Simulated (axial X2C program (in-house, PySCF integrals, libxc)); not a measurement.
## RaSe: relativistic diatomic calculation

System: RaSe, single determinant with Ω = 0. The distance is the PBE0 minimum at charge 0.
Method: expectation values, HF and Kohn-Sham, two-component X2C with atomic mean-field Coulomb and Gaunt terms, Ra dyall-cv3z, Se dyall-cv3z (cores contracted) (axial X2C program (in-house, PySCF integrals, libxc)).

## Summary

- outcome: converged; the levels of theory disagree widely
- hardware: 1 thread of Intel Xeon (Granite Rapids), 128 GiB of memory available, shared host
- wall time: 6 s
- peak memory: 0.7 GiB

## Input file
```
{"zs": [88, 34], "q": 0, "bas": ["dyall-cv3z", "dyall-cv3z"], "r0": 2.8, "levels": ["PBE0", "HF", "PBE", "BP86", "LDA"], "nst": 2}
```

The line is the task of a batch: nuclear charges, charge, bases, the levels to run, a first guess of the distance and further settings. This report covers the levels named above. The log is that of the reference distance.

Launched within a batch (the task file carries these settings):
```bash
python <driver script> task.json out
```

## Log
```
two-component X2C + atomic mean field  PBE0
basis functions 281  fitting functions 1527  grid points 5803
iter        total energy     max residual
   1     -27427.300626560     5.17e+00
   2     -27428.219528027     2.01e-01
   3     -27428.243007111     8.36e-02
   4     -27428.244944171     7.43e-02
   5     -27428.250245981     1.67e-02
   6     -27428.250413001     1.67e-02
   7     -27428.250914206     3.74e-03
   8     -27428.250922987     9.65e-04
   9     -27428.250924767     3.25e-04
  10     -27428.250924911     1.81e-04
  11     -27428.250924947     3.49e-05
  12     -27428.250924951     3.56e-05
  13     -27428.250924952     2.26e-06
converged
one-electron -38521.22556799  Coulomb 11078.83603073  exact exchange -132.00238567  xc functional -404.36731535  nuclear repulsion 577.42458610  atomic mean-field constant -26.91627276
```

## Expectation values by level of theory

```tsv
quantity	PBE0	HF	PBE	BP86	LDA
effective field for an electron dipole moment (GV/cm)	–	–	–	–	–
field gradient at the first nucleus (a.u.)	−0.786	0.266	−1.43	−1.62	−1.93
field gradient at the second nucleus (a.u.)	0.443	−0.424	0.790	0.727	0.813
A∥/gI, first nucleus (MHz)	–	–	–	–	–
A∥/gI, second nucleus (MHz)	–	–	–	–	–
```

Each column comes from one determinant, in a basis with contracted cores. A dash marks a value that vanishes by symmetry, wasn't computed or didn't converge. The levels disagree widely: the field gradient at the first nucleus runs from −1.93 to 0.266 a.u. and the field gradient at the second nucleus runs from −0.424 to 0.813 a.u. These values aren't reliable properties of the molecule.

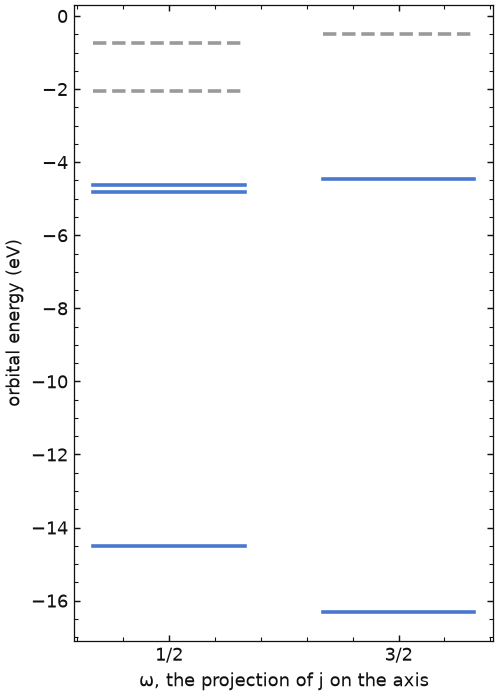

*Orbital energies (PBE0) near the frontier at 2.74 Å, filled (solid) and empty (dashed); the Kramers partners at −ω are degenerate and not drawn.*

The highest filled spinor (3/2; 76 % Se p, 17 % Ra d) lies at −4.46 eV, the lowest empty one (1/2; 69 % Ra s, 13 % Ra p) at −2.06 eV.
